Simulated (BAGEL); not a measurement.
# BSiH3OF2 (SMILES FB(F)O[SiH3]): HF/STO-3G (density fitting with qzvpp-jkfit)

What is the vertical singlet–triplet gap of BSiH3OF2 at HF/STO-3G (density fitting with qzvpp-jkfit)? 

The calculation is run with BAGEL 1.2.2.

4 further runs of the same task are left out: 2 that didn't finish, 2 set aside as unsound or not needed. Runs told in other sessions of the task aren't counted.

### 1 The molecule

BSiH3OF2: 8 atoms, total charge 0, spin state singlet. As SMILES, `FB(F)O[SiH3]`. The shape is that of a PBE0-D4/def2-TZVP optimisation.

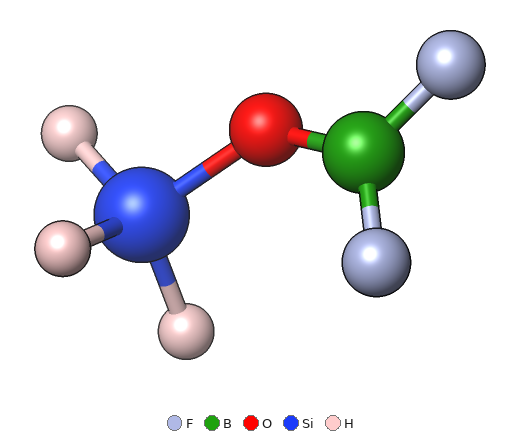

The structure, seen from a chosen angle (fluorine light blue, boron green, oxygen red, silicon blue, hydrogen pink).

### 2 A single-point energy at HF/STO-3G (density fitting with qzvpp-jkfit)

calc.json

```json
{ "bagel" : [

{
  "title" : "molecule",
  "basis" : "sto-3g",
  "df_basis" : "qzvpp-jkfit",
  "angstrom" : "true",
  "geometry" : [
    { "atom" : "F", "xyz" : [    1.644600,   -1.936200,    1.091800 ] },
    { "atom" : "B", "xyz" : [    0.585700,   -1.261700,    0.687700 ] },
    { "atom" : "F", "xyz" : [   -0.607700,   -1.793900,    0.922400 ] },
    { "atom" : "O", "xyz" : [    0.726600,   -0.084400,    0.064800 ] },
    { "atom" : "Si", "xyz" : [   -0.345100,    1.014900,   -0.568200 ] },
    { "atom" : "H", "xyz" : [   -1.234600,    1.517600,    0.506100 ] },
    { "atom" : "H", "xyz" : [    0.469500,    2.116500,   -1.124900 ] },
    { "atom" : "H", "xyz" : [   -1.146900,    0.370000,   -1.635500 ] }
  ]
},
{
  "title" : "hf"
},
{
  "title" : "print",
  "file" : "orbitals.molden",
  "orbitals" : "true"
}

]}
```

Run with:

```bash
$ BAGEL_NUM_THREADS=1 BAGEL calc.json > calc.out
```

Log:

```text
* using 1 threads per process

  ===============================================================
  ===============================================================

  *** Geometry ***

  { "atom" : "F", "xyz" : [      3.107844,     -3.658888,      2.063203 ] },
  { "atom" : "B", "xyz" : [      1.106813,     -2.384267,      1.299565 ] },
  { "atom" : "F", "xyz" : [     -1.148387,     -3.389980,      1.743083 ] },
  { "atom" : "O", "xyz" : [      1.373075,     -0.159493,      0.122454 ] },
  { "atom" : "Si", "xyz" : [     -0.652144,      1.917883,     -1.073742 ] },
  { "atom" : "H", "xyz" : [     -2.333056,      2.867848,      0.956390 ] },
  { "atom" : "H", "xyz" : [      0.887226,      3.999605,     -2.125753 ] },
  { "atom" : "H", "xyz" : [     -2.167327,      0.699199,     -3.090647 ] },

  Number of auxiliary basis functions:      488

  Since a DF basis is specified, we compute 2- and 3-index integrals:
    o Being stored without compression. Storage requirement is 0.004 GB

  Number of basis functions:       32
  Number of electrons      :       48

    * METHOD: MOLECULE                             0.17

  *** RHF ***

  === Nuclear Repulsion ===
   220.4289584887

      * DIIS with orbital gradients will be used.

  === RHF iteration (sto-3g) ===
      0       -581.73975140          0.01855931           0.02
      1       -581.84138723          0.00417031           0.02
      2       -581.84606063          0.00081394           0.02
      3       -581.84634564          0.00023949           0.02
      4       -581.84637014          0.00004791           0.02
      5       -581.84637167          0.00001024           0.02
      6       -581.84637174          0.00000227           0.02
      7       -581.84637174          0.00000062           0.02
      8       -581.84637174          0.00000011           0.02
      9       -581.84637174          0.00000003           0.02
     10       -581.84637174          0.00000001           0.02
     11       -581.84637174          0.00000000           0.02
    * SCF iteration converged.

    * Permanent dipole moment:
           (    0.385142,    -0.572320,     0.322257) a.u.

    * METHOD: HF                                   0.30

    * METHOD: PRINT                                0.00

  ===============================================================
```

Wall time 0.64 s (1 thread of AMD EPYC 9B14 (Zen 4), shared host).

### 3 The triplet at the same level

hf.json

```json
{ "bagel" : [

{
  "title" : "molecule",
  "basis" : "sto-3g",
  "df_basis" : "qzvpp-jkfit",
  "angstrom" : true,
  "geometry" : [
    { "atom" : "F", "xyz" : [       1.644600,      -1.936200,       1.091800 ] },
    { "atom" : "B", "xyz" : [       0.585700,      -1.261700,       0.687700 ] },
    { "atom" : "F", "xyz" : [      -0.607700,      -1.793900,       0.922400 ] },
    { "atom" : "O", "xyz" : [       0.726600,      -0.084400,       0.064800 ] },
    { "atom" : "Si", "xyz" : [      -0.345100,       1.014900,      -0.568200 ] },
    { "atom" : "H", "xyz" : [      -1.234600,       1.517600,       0.506100 ] },
    { "atom" : "H", "xyz" : [       0.469500,       2.116500,      -1.124900 ] },
    { "atom" : "H", "xyz" : [      -1.146900,       0.370000,      -1.635500 ] }
  ]
},

{
  "title" : "uhf",
  "charge" : 0,
  "nopen" : 2
},

{
  "title" : "print",
  "file" : "orbitals.molden",
  "orbitals" : true
}

]}
```

Run with:

```bash
$ BAGEL_NUM_THREADS=1 BAGEL hf.json > hf.out
```

Log:

```text
* using 1 threads per process

  ===============================================================
  ===============================================================

  *** Geometry ***

  { "atom" : "F", "xyz" : [      3.107844,     -3.658888,      2.063203 ] },
  { "atom" : "B", "xyz" : [      1.106813,     -2.384267,      1.299565 ] },
  { "atom" : "F", "xyz" : [     -1.148387,     -3.389980,      1.743083 ] },
  { "atom" : "O", "xyz" : [      1.373075,     -0.159493,      0.122454 ] },
  { "atom" : "Si", "xyz" : [     -0.652144,      1.917883,     -1.073742 ] },
  { "atom" : "H", "xyz" : [     -2.333056,      2.867848,      0.956390 ] },
  { "atom" : "H", "xyz" : [      0.887226,      3.999605,     -2.125753 ] },
  { "atom" : "H", "xyz" : [     -2.167327,      0.699199,     -3.090647 ] },

  Number of auxiliary basis functions:      488

  Since a DF basis is specified, we compute 2- and 3-index integrals:
    o Being stored without compression. Storage requirement is 0.004 GB

  Number of basis functions:       32
  Number of electrons      :       48

    * METHOD: MOLECULE                             0.14

  *** Open-shell HF ***

  === Nuclear Repulsion ===
   220.4289584887

      * DIIS with orbital gradients will be used.

  === UHF iteration (sto-3g) ===
      0       -581.29373302          0.03311379           0.04
      1       -581.47142401          0.01652911           0.03
      2       -581.51616857          0.00715767           0.03
      3       -581.52804887          0.00375184           0.03
      4       -581.53236346          0.00086381           0.03
      5       -581.53263241          0.00037062           0.03
      6       -581.53279144          0.00009935           0.03
      7       -581.53281820          0.00002691           0.03
      8       -581.53282217          0.00001134           0.04
      9       -581.53282325          0.00000532           0.04
     10       -581.53282357          0.00000139           0.04
     11       -581.53282359          0.00000098           0.04
     12       -581.53282359          0.00000089           0.04
     13       -581.53282359          0.00000082           0.04
     14       -581.53282359          0.00000074           0.04
     15       -581.53282360          0.00000063           0.04
     16       -581.53282360          0.00000043           0.04
     17       -581.53282360          0.00000016           0.04
     18       -581.53282360          0.00000009           0.04
     19       -581.53282360          0.00000006           0.04
     20       -581.53282360          0.00000003           0.03
     21       -581.53282360          0.00000002           0.04
     22       -581.53282360          0.00000001           0.03
     23       -581.53282360          0.00000001           0.04
    * SCF iteration converged.

    * S^2 (UHF) is 2.0101

    * Permanent dipole moment:
           (    0.594521,    -2.312408,     1.260608) a.u.

    * METHOD: UHF                                  0.94

    * METHOD: PRINT                                0.00

  ===============================================================
```

Run time: 1.3 s. Hardware: 1 thread of AMD EPYC 9B14 (Zen 4), shared host.

### 4 Outcome

Level: HF/STO-3G (density fitting with qzvpp-jkfit).

```
                                        quantity          value
                           singlet: total energy  -581.84637 Eh
                          singlet: dipole moment         1.94 D
                            singlet: HOMO energy       -9.94 eV
                            singlet: LUMO energy       10.15 eV
                          singlet: HOMO–LUMO gap       20.10 eV
                           triplet: total energy  -581.53282 Eh
                          triplet: dipole moment         6.86 D
                                   triplet: ⟨S²⟩          2.010
vertical energy of the triplet above the singlet       8.532 eV
```

At this shape the triplet lies 8.53 eV (197 kcal/mol) above the singlet. In a minimal basis such a difference can be off by several eV, whatever the method.
